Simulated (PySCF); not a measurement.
# C₃H₅AlF₂: geometry relaxation

- system: C₃H₅AlF₂
- method: PBE0-D3(BJ)/def2-SVP geometry optimisation, gas phase (PySCF 2.14.0)

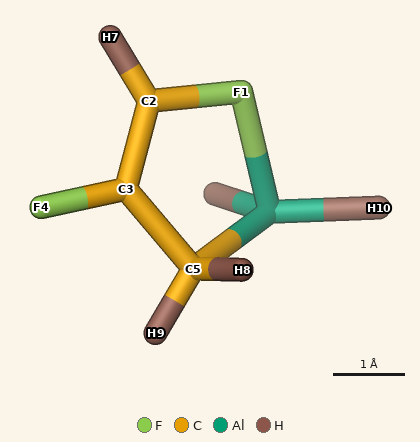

The structure as given in the input (stick view, seen at a tilt; atoms are numbered from 1 in the order of the input). Sticks mark near contacts.

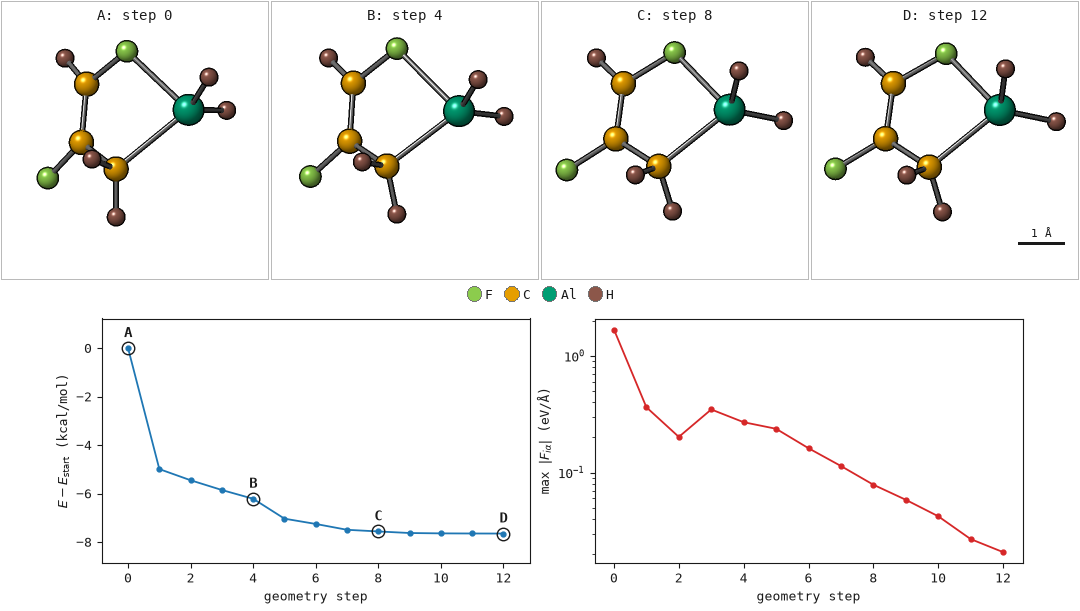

Frames of the relaxation (ball-and-stick view, seen at a tilt) above the curves, on which the letters mark them (steps are counted from 0).

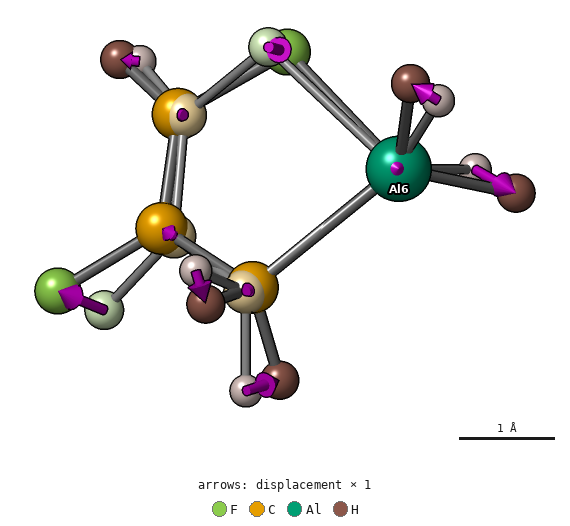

Start (faint) and end (solid) with the displacements as pink arrows, at true length (ball-and-stick view, seen at a tilt). The two geometries are laid on each other by the best rigid fit. The largest move after the best rigid fit is that of F4, 0.72 Å. Largest moves by element: F 0.72 Å, H 0.67 Å, C 0.19 Å, Al 0.11 Å. Among the contacts that change: F1–Al6 1.961 → 2.105 Å, C5–Al6 2.066 → 2.006 Å, Al6–H11 1.538 → 1.591 Å, C5–H9 1.062 → 1.104 Å. Among the angles that change: Al6–C5–H9 128.6° → 112.6°, C3–C5–Al6 97.0° → 106.6°, Al6–C5–H8 106.0° → 112.7°. After 12 geometry steps the energy has fallen by 7.65 kcal/mol. The largest force component goes from 1.7 to 0.021 eV/Å. (Atoms are counted from 1 in the order of the input.)

These pictures come from the run below.

**The input**
```
{"job": {"xc": "PBE0", "basis": "def2-SVP", "d3": "d3bj", "grid": 1, "shake": 0.01, "kind": "geom"}, "charge": 0, "multiplicity": 1}
F      0.060800     1.160750     1.082430
C     -1.153190     0.733000     0.507920
C     -1.054390    -0.398390    -0.186370
F     -2.089470    -0.862150    -0.813810
C      0.242240    -1.119940    -0.325010
Al     1.470670     0.529760    -0.126250
H     -1.990280     1.355500     0.713580
H      0.411490    -1.734580     0.574610
H      0.172620    -1.801130    -1.137250
H      2.635530     0.490560     0.895650
H      1.332100     1.620800    -1.201170
```

The first line tells a small driver script what to run in PySCF; the rest is the geometry in Å.

Launched with:
```bash
OMP_NUM_THREADS=1 python <driver script> task.json out
```

**What the program printed**
```
step   0  E = -558.63263303  max force = 0.032607
step   1  E = -558.64058644  max force = 0.007048
step   2  E = -558.64132064  max force = 0.003927
step   3  E = -558.64196188  max force = 0.006747
step   4  E = -558.64253937  max force = 0.005247
step   5  E = -558.64384675  max force = 0.004608
step   6  E = -558.64419420  max force = 0.003141
step   7  E = -558.64457793  max force = 0.002211
step   8  E = -558.64468702  max force = 0.001528
step   9  E = -558.64478969  max force = 0.001136
step  10  E = -558.64481373  max force = 0.000821
step  11  E = -558.64482155  max force = 0.000523
step  12  E = -558.64482565  max force = 0.000404
optimisation converged
```

**Trajectory as extended XYZ (Å, eV, eV/Å), 10 of the 13 frames kept, from step=0 to step=12**
```
11
Properties=species:S:1:pos:R:3:forces:R:3 step=0 energy=-15201.16822
F     0.0608    1.1607    1.0824   -0.7331   0.1042   0.1177
C    -1.1532    0.7330    0.5079    0.3928  -0.2611   0.1296
C    -1.0544   -0.3984   -0.1864    1.6767  -0.2848   0.3378
F    -2.0895   -0.8621   -0.8138   -1.2605  -0.3749  -0.5723
C     0.2422   -1.1199   -0.3250   -0.0914   1.5041   1.3785
Al    1.4707    0.5298   -0.1263   -0.0972  -1.1080  -0.1727
H    -1.9903    1.3555    0.7136   -0.5745   0.6639   0.2717
H     0.4115   -1.7346    0.5746    0.0087  -0.0206   0.1310
H     0.1726   -1.8011   -1.1373    0.1660  -0.6140  -1.2745
H     2.6355    0.4906    0.8956    0.5085  -0.0979   0.3012
H     1.3321    1.6208   -1.2012    0.0040   0.4890  -0.6481
11
Properties=species:S:1:pos:R:3:forces:R:3 step=1 energy=-15201.38464
F    -0.0189    1.1921    1.0855   -0.1231   0.2170   0.0065
C    -1.2250    0.7280    0.5529    0.2653   0.0256   0.0953
C    -1.0775   -0.3990   -0.1471   -0.3624  -0.0214  -0.3392
F    -2.1488   -0.8940   -0.7765    0.3137   0.0141   0.2299
C     0.2368   -1.0593   -0.2849   -0.1613  -0.2505  -0.0783
Al    1.5290    0.4810   -0.1691   -0.1485  -0.0432   0.0161
H    -2.0764    1.3653    0.7802    0.0397  -0.0658  -0.0171
H     0.3965   -1.7042    0.5987    0.0637  -0.0623  -0.0369
H     0.2265   -1.7229   -1.1710    0.0952   0.2748   0.1139
H     2.7551    0.4084    0.8403   -0.0140  -0.0273  -0.0186
H     1.4376    1.5769   -1.3250    0.0318  -0.0609   0.0283
11
Properties=species:S:1:pos:R:3:forces:R:3 step=3 energy=-15201.42207
F    -0.0444    1.2934    1.0388    0.0689  -0.0091  -0.1082
C    -1.2216    0.7428    0.5453    0.0727   0.0021  -0.0267
C    -1.0739   -0.3960   -0.1390    0.1298   0.0926   0.2831
F    -2.1602   -0.9361   -0.6642   -0.2617  -0.2228  -0.1982
C     0.2353   -1.0546   -0.2988    0.0030   0.1342   0.3470
Al    1.5079    0.4753   -0.1495    0.1327   0.0064   0.0358
H    -2.0985    1.3366    0.7778   -0.0809   0.0151   0.0201
H     0.4200   -1.7432    0.5470   -0.0749  -0.0405  -0.0691
H     0.2712   -1.6411   -1.2194   -0.0228  -0.0579  -0.2757
H     2.7146    0.3592    0.8747    0.0140   0.0328   0.0360
H     1.4846    1.5358   -1.3288    0.0191   0.0471  -0.0442
11
Properties=species:S:1:pos:R:3:forces:R:3 step=4 energy=-15201.43779
F    -0.0512    1.3245    1.0063    0.0252  -0.0394  -0.0947
C    -1.2265    0.7457    0.5425   -0.0191  -0.0240  -0.0456
C    -1.0787   -0.4031   -0.1250    0.1886   0.1099   0.1896
F    -2.1636   -0.9681   -0.6290   -0.2698  -0.1693  -0.1230
C     0.2335   -1.0508   -0.2998    0.0714   0.1466   0.2643
Al    1.5154    0.4742   -0.1388    0.1036   0.0177   0.0227
H    -2.1132    1.3256    0.7802   -0.0174   0.0164   0.0205
H     0.4121   -1.7659    0.5235   -0.0446  -0.0681  -0.0622
H     0.2768   -1.6032   -1.2448   -0.0483  -0.0357  -0.1705
H     2.7127    0.3703    0.9001   -0.0118   0.0218   0.0307
H     1.5175    1.5231   -1.3313    0.0223   0.0240  -0.0318
11
Properties=species:S:1:pos:R:3:forces:R:3 step=5 energy=-15201.47336
F    -0.0942    1.4400    0.8412   -0.0038  -0.0492   0.0160
C    -1.2531    0.7556    0.5098   -0.1875  -0.1195  -0.0450
C    -1.0897   -0.4346   -0.0742    0.1334   0.0416   0.0305
F    -2.1776   -1.1096   -0.4377   -0.0885   0.0166   0.0534
C     0.2375   -1.0322   -0.3069    0.1178   0.2370  -0.1166
Al    1.5429    0.4789   -0.0936    0.0170   0.0114  -0.0187
H    -2.1658    1.2827    0.7825    0.0994   0.0535  -0.0162
H     0.3944   -1.8585    0.4061    0.0456  -0.0838  -0.0569
H     0.2938   -1.4343   -1.3351   -0.0870  -0.0711   0.1146
H     2.6711    0.4130    1.0264   -0.0648   0.0112   0.0270
H     1.6757    1.4712   -1.3344    0.0184  -0.0476   0.0119
11
Properties=species:S:1:pos:R:3:forces:R:3 step=7 energy=-15201.49326
F    -0.1114    1.4870    0.7357    0.0447   0.0462   0.0025
C    -1.2670    0.7602    0.4968    0.0297   0.0082   0.0429
C    -1.0893   -0.4549   -0.0218   -0.1137  -0.1037  -0.0168
F    -2.1790   -1.1920   -0.2512    0.1037   0.0708  -0.0041
C     0.2397   -1.0082   -0.3399   -0.0057  -0.0312  -0.0860
Al    1.5562    0.4832   -0.0867   -0.0357   0.0025  -0.0224
H    -2.1686    1.2967    0.7795   -0.0134  -0.0138   0.0073
H     0.4241   -1.8995    0.2850    0.0278   0.0193   0.0283
H     0.2387   -1.3575   -1.3886   -0.0321   0.0069   0.0210
H     2.5899    0.4290    1.1183   -0.0272   0.0063   0.0311
H     1.8015    1.4282   -1.3432    0.0218  -0.0117  -0.0038
11
Properties=species:S:1:pos:R:3:forces:R:3 step=8 energy=-15201.49623
F    -0.1099    1.4986    0.7153    0.0315   0.0136  -0.0082
C    -1.2645    0.7607    0.5019    0.0474   0.0248   0.0307
C    -1.0885   -0.4572   -0.0115   -0.0786  -0.0362   0.0105
F    -2.1777   -1.1986   -0.2198    0.0609   0.0256  -0.0146
C     0.2375   -1.0040   -0.3513   -0.0197  -0.0698  -0.0583
Al    1.5563    0.4830   -0.0915   -0.0268   0.0003  -0.0099
H    -2.1639    1.2962    0.7921   -0.0245  -0.0178   0.0128
H     0.4335   -1.9019    0.2614    0.0133   0.0371   0.0377
H     0.2181   -1.3479   -1.4006   -0.0107   0.0150  -0.0184
H     2.5606    0.4284    1.1381   -0.0134   0.0076   0.0222
H     1.8335    1.4147   -1.3502    0.0206  -0.0002  -0.0045
11
Properties=species:S:1:pos:R:3:forces:R:3 step=9 energy=-15201.49902
F    -0.1042    1.5117    0.6891   -0.0006  -0.0141  -0.0102
C    -1.2586    0.7624    0.5129    0.0381   0.0140   0.0011
C    -1.0891   -0.4568   -0.0009    0.0130   0.0322   0.0302
F    -2.1766   -1.2027   -0.1847   -0.0251  -0.0238  -0.0122
C     0.2311   -0.9988   -0.3708   -0.0226  -0.0584  -0.0348
Al    1.5562    0.4799   -0.1006   -0.0097   0.0016   0.0072
H    -2.1551    1.2924    0.8224   -0.0119  -0.0104   0.0120
H     0.4422   -1.8993    0.2334   -0.0067   0.0321   0.0309
H     0.1894   -1.3363   -1.4210    0.0081   0.0152  -0.0293
H     2.5164    0.4259    1.1645    0.0038   0.0030   0.0038
H     1.8831    1.3938   -1.3601    0.0135   0.0086   0.0014
11
Properties=species:S:1:pos:R:3:forces:R:3 step=11 energy=-15201.49989
F    -0.0957    1.5160    0.6764   -0.0040  -0.0024  -0.0035
C    -1.2518    0.7658    0.5217   -0.0082  -0.0083  -0.0032
C    -1.0925   -0.4517    0.0008    0.0269   0.0177   0.0035
F    -2.1831   -1.1975   -0.1674   -0.0217  -0.0091  -0.0007
C     0.2210   -0.9959   -0.3901   -0.0028   0.0061  -0.0096
Al    1.5576    0.4722   -0.1049    0.0001  -0.0029   0.0095
H    -2.1441    1.2897    0.8540    0.0060   0.0027   0.0025
H     0.4351   -1.8949    0.2145   -0.0027  -0.0021  -0.0016
H     0.1724   -1.3245   -1.4431    0.0003   0.0000   0.0015
H     2.4929    0.4107    1.1791    0.0059  -0.0062  -0.0047
H     1.9230    1.3823   -1.3573    0.0001   0.0045   0.0062
11
Properties=species:S:1:pos:R:3:forces:R:3 step=12 energy=-15201.50000
F    -0.0911    1.5147    0.6785    0.0009   0.0042  -0.0010
C    -1.2492    0.7678    0.5248   -0.0144  -0.0078   0.0025
C    -1.0944   -0.4481   -0.0010    0.0013  -0.0044  -0.0097
F    -2.1879   -1.1912   -0.1677    0.0036   0.0078   0.0019
C     0.2165   -0.9945   -0.3972    0.0058   0.0208   0.0047
Al    1.5590    0.4674   -0.1038    0.0021  -0.0041   0.0058
H    -2.1391    1.2915    0.8639    0.0055   0.0042  -0.0001
H     0.4285   -1.8946    0.2064    0.0005  -0.0110  -0.0119
H     0.1672   -1.3189   -1.4514   -0.0046  -0.0045   0.0058
H     2.4924    0.3951    1.1811    0.0028  -0.0074  -0.0031
H     1.9332    1.3830   -1.3496   -0.0035   0.0022   0.0051
```

**Key numbers**

```csv
quantity,value
outcome,converged
total energy,−558.644826 hartree
dipole moment,1.43 D
point group,C1
hardware,"1 CPU thread, shared host"
wall time,62 s
peak memory,0.47 GiB
```

Hardware used: one thread of Arm Neoverse V1. The machine was shared with other jobs.
